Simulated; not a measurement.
TaH3O2Cl3F: several calculations on one system

**1. Relaxation**

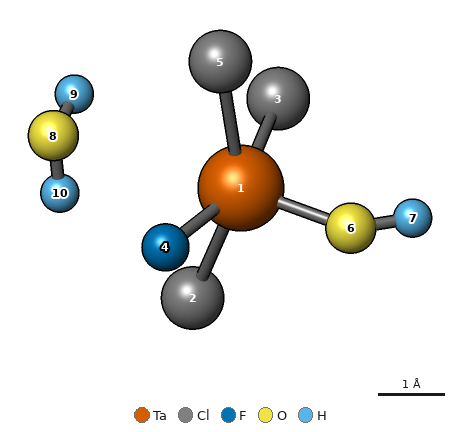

Starting structure of TaH3O2Cl3F. A ball-and-stick model, seen from a free direction.

The run was meant to prepare an end point of a later path (reaction) calculation, from a guessed geometry; whether the relaxed structure still is that end point isn't judged here.

Computed with RKS PBE-D4/def2-SVP.

The input:
```yaml
crystal:
  periodic: [false, false, false]
  atoms:
    - { symbol: Ta, position_ang: [-0.208891, -0.121751, 0.166175] }
    - { symbol: Cl, position_ang: [2.136918, -0.776355, 0.381042] }
    - { symbol: Cl, position_ang: [-0.315546, -0.205557, 2.518382] }
    - { symbol: F, position_ang: [0.300325, 0.554143, -1.522204] }
    - { symbol: Cl, position_ang: [-1.928812, 1.447415, 0.180088] }
    - { symbol: O, position_ang: [-1.065585, -1.701889, -0.294547] }
    - { symbol: H, position_ang: [-1.564617, -2.419101, 0.132367] }
    - { symbol: O, position_ang: [1.577495, 2.377118, 1.064978] }
    - { symbol: H, position_ang: [1.396059, 2.330538, 2.02396] }
    - { symbol: H, position_ang: [2.315854, 1.723138, 0.954258] }
basis:
  gaussian: { orbitals: def2-SVP }
hamiltonian:
  xc: pbe
  dispersion: d4
relax:
  f_tol: 0.03
  max_steps: 50
```

Command:
```bash
dft run input.yaml --threads 4 --pin off --max-ram 5120MiB --backend cpu --events-out ev --progress --plain --runs-dir out
```

Question: Where does the relaxation end?

Answer: The largest move after the best rigid fit is that of O8, 0.61 Å. By element the largest moves are O 0.61 Å, H 0.43 Å, Ta 0.29 Å, Cl 0.27 Å, F 0.20 Å. Near-neighbour distances that change, for instance: Ta1–O8 3.201 → 2.316 Å, Ta1–H9 3.470 → 2.783 Å, Ta1–H10 3.225 → 2.753 Å, Ta1–Cl2 2.445 → 2.398 Å. New bonds form, among them: Ta1–O8 (3.20 → 2.32 Å). Among the angles between lasting bonds that change: Ta1–O6–H7 139.1° → 167.1°, Cl2–Ta1–Cl5 152.7° → 162.5°, Cl2–Ta1–O6 103.7° → 97.4°. The energy falls by 0.610 eV in 17 accepted moves (23 points after the start). Largest force component: 1.1 eV/Å at the start, 0.02 eV/Å at the end. The line search rejected the trial steps at points 9, 13, 16, 18, 20, 22 of the run, counted from 0. The forces were under the threshold at step 17 (counted from 0), but the run went on from there. Cost: 61 s on 4 threads of Arm Neoverse V2, on a shared host, peak memory 0.23 GiB.

Final geometry:

```xyz
10

Ta   -0.0516    0.0686    0.3101
Cl    2.1365   -0.9044    0.4302
Cl   -0.1863   -0.0385    2.6927
F     0.4303    0.6636   -1.4252
Cl   -1.8167    1.6198    0.2956
O    -0.9803   -1.4827   -0.0846
H    -1.3695   -2.3690   -0.1103
O     1.2261    1.9171    0.8725
H     1.0918    2.1027    1.8267
H     2.1630    1.6305    0.7968
```

The end point in the same view:

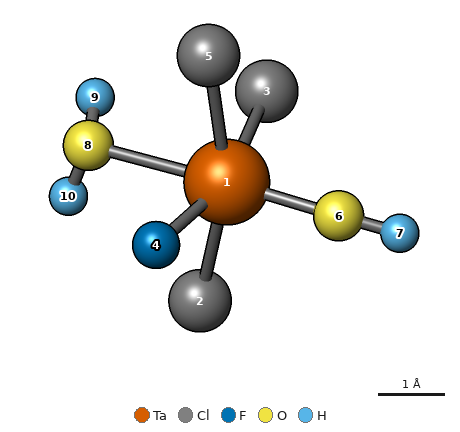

Limits of the set-up: the start holds two separate molecules, 2.6 Å apart at their closest, whose relative position is a soft coordinate.

**2. Relaxation**

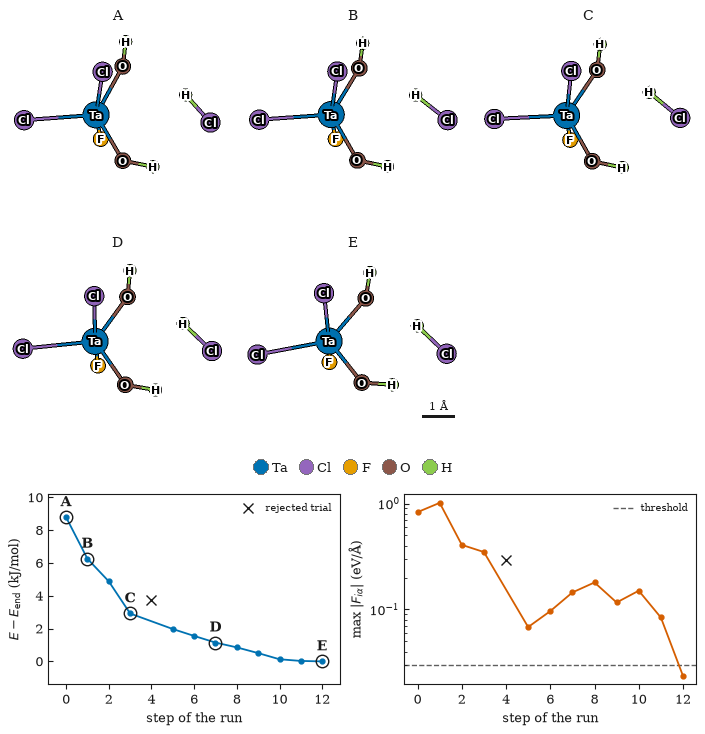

Frames of a relaxation of TaH3O2Cl3F, marked on the history of the run. Style: ball-and-stick. Shown at a tilt.

The run was meant to prepare an end point of a later path (reaction) calculation, from a guessed geometry; whether the relaxed structure still is that end point isn't judged here.

All numbers below come from an electronic-structure code, RKS PBE-D4/def2-SVP.

Input
```yaml
crystal:
  periodic: [false, false, false]
  atoms:
    - { symbol: Ta, position_ang: [-0.585592, 0.632236, 0.403125] }
    - { symbol: Cl, position_ang: [2.616323, -1.166451, 0.372342] }
    - { symbol: Cl, position_ang: [-0.790991, 0.408821, 2.763306] }
    - { symbol: F, position_ang: [0.022347, 0.967798, -1.363048] }
    - { symbol: Cl, position_ang: [-2.64528, 1.615542, 0.108498] }
    - { symbol: O, position_ang: [-0.649913, -1.223962, 0.122678] }
    - { symbol: H, position_ang: [0.102859, -1.851427, 0.11681] }
    - { symbol: O, position_ang: [1.003291, 1.740332, 0.85708] }
    - { symbol: H, position_ang: [1.089654, 1.915765, 1.816095] }
    - { symbol: H, position_ang: [2.480503, 0.169045, 0.407615] }
basis:
  gaussian: { orbitals: def2-SVP }
hamiltonian:
  xc: pbe
  dispersion: d4
relax:
  f_tol: 0.03
  max_steps: 50
```

Launched with:
```bash
dft run input.yaml --threads 4 --pin off --max-ram 5120MiB --backend cpu --events-out ev --progress --plain --runs-dir out
```

Q: What happens along the run?

A: After 11 accepted moves (12 points after the start) the energy has fallen by 8.79 kJ/mol. Largest force component: 0.83 eV/Å at the start, 0.024 eV/Å at the end. The line search rejected the trial step at point 4 of the run, counted from 0. The atom that moves furthest after the best rigid fit is Cl3 (0.48 Å). By element the largest moves are Cl 0.48 Å, H 0.37 Å, O 0.34 Å, F 0.24 Å, Ta 0.07 Å. Among the contacts that change: Ta1–H10 3.101 → 2.991 Å, Ta1–O8 1.990 → 1.957 Å, Ta1–Cl5 2.301 → 2.326 Å, Cl2–H10 1.343 → 1.328 Å. Bond angles that change, for instance: O6–Ta1–O8 127.7° → 109.3°, Cl5–Ta1–O8 120.4° → 137.8°, Cl3–Ta1–O6 93.0° → 99.3°. From step 0 to 1: H10 moves most (0.19 Å), energy −2.53 kJ/mol. From step 1 to 3: Cl and O atoms move most (0.11 Å), energy −3.34 kJ/mol. From step 3 to 7: Cl3 moves most (0.23 Å), energy −1.77 kJ/mol. From step 7 to 12: Cl atoms move most (0.21 Å), energy −1.15 kJ/mol.

| step | E − E(0), kJ/mol | largest force component, eV/Å | note |
| --- | --- | --- | --- |
| 0 | 0.00 | 0.8291 |  |
| 1 | -2.53 | 1.0142 |  |
| 2 | -3.91 | 0.4070 |  |
| 3 | -5.87 | 0.3483 |  |
| 4 | -5.04 | 0.2959 | rejected |
| 5 | -6.82 | 0.0682 |  |
| 6 | -7.24 | 0.0964 |  |
| 7 | -7.64 | 0.1447 |  |
| 8 | -7.94 | 0.1798 |  |
| 9 | -8.29 | 0.1164 |  |
| 10 | -8.66 | 0.1503 |  |
| 11 | -8.76 | 0.0840 |  |
| 12 | -8.79 | 0.0236 |  |

Limits of the set-up: the start holds two separate molecules, 2.2 Å apart at their closest, whose relative position is a soft coordinate.

**3. Path**

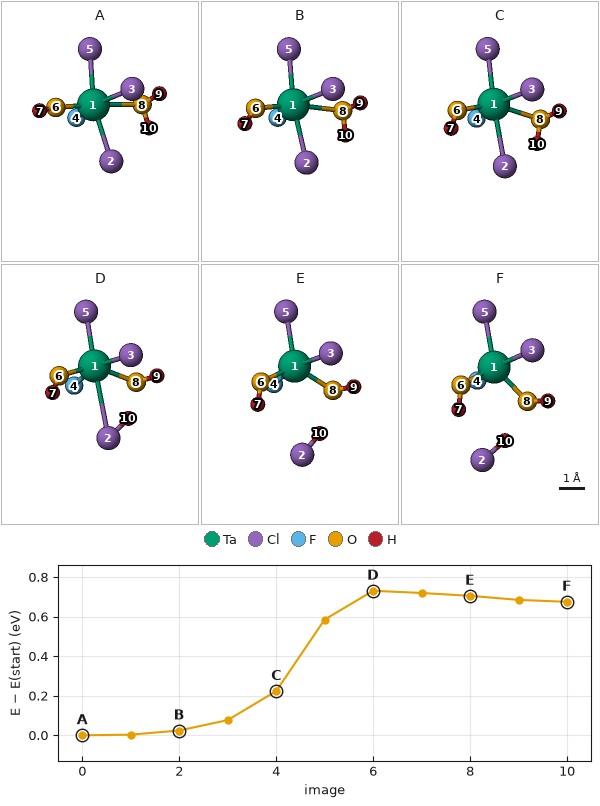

A search for the minimum-energy path of TaH3O2Cl3F by the nudged elastic band. Images are numbered from 0 (start) to 10 (end). Frames A to F are images 0, 2, 4, 6, 8, 10. Style: ball-and-stick. Shown at a tilt.

Method: RKS PBE-D4/def2-SVP. Run with 9 movable images; climbing image; force threshold 0.03 eV/Å; iteration limit 60; starting path through a guess of the saddle point.

Describe the mechanism and the energy profile.

Forward barrier 0.73 eV, backward barrier 0.06 eV, with image 6 at the top; the reaction energy is +0.68 eV. Breaking: O8–H10 (0.98 → 1.57 at the top → 1.86 Å), Ta1–Cl2 (2.40 → 2.98 at the top → 3.81 Å). Forming: Cl2–H10 (2.56 → 1.38 at the top → 1.33 Å). The band converged in 24 iterations, with a climbing image at the top.
